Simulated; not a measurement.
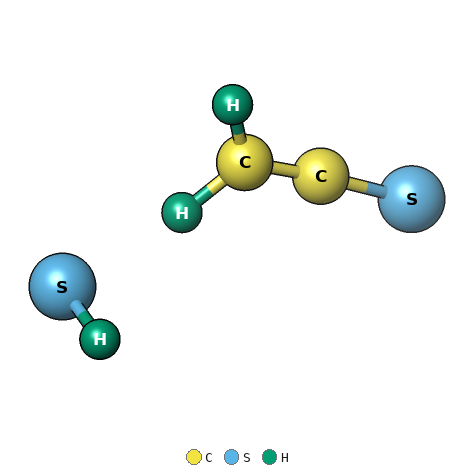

The picture shows a molecular structure as a ball-and-stick model.

State: charge −1, singlet. Computed geometry: PBE0-D4/def2-TZVPD optimisation. No frequency run is at hand to confirm it as a minimum.

Question: Count the atoms of each element.

Answer: C₂H₃S₂⁻, 7 atoms: 2 carbon, 3 hydrogen and 2 sulfur. Judged by distances it falls into 2 fragments: C2H2S, HS.

Question: How many bonds of each kind are drawn?

Answer: 2 C–H, 1 C–C, 1 C–S, 1 S–H. Sticks follow a distance rule.

Question: What is the point group of this geometry?

Answer: C1.

Question: How many sets of symmetry-equivalent atoms are there?

Answer: 7: 1 C, 1 C, 1 S, 1 S, 1 H, 1 H, 1 H.

The PBE0-D4/def2-TZVPD run behind this (7 atoms in its input) took 47 s of wall time on 2 threads of Arm Neoverse V1. The host was shared, and the program was a development build.
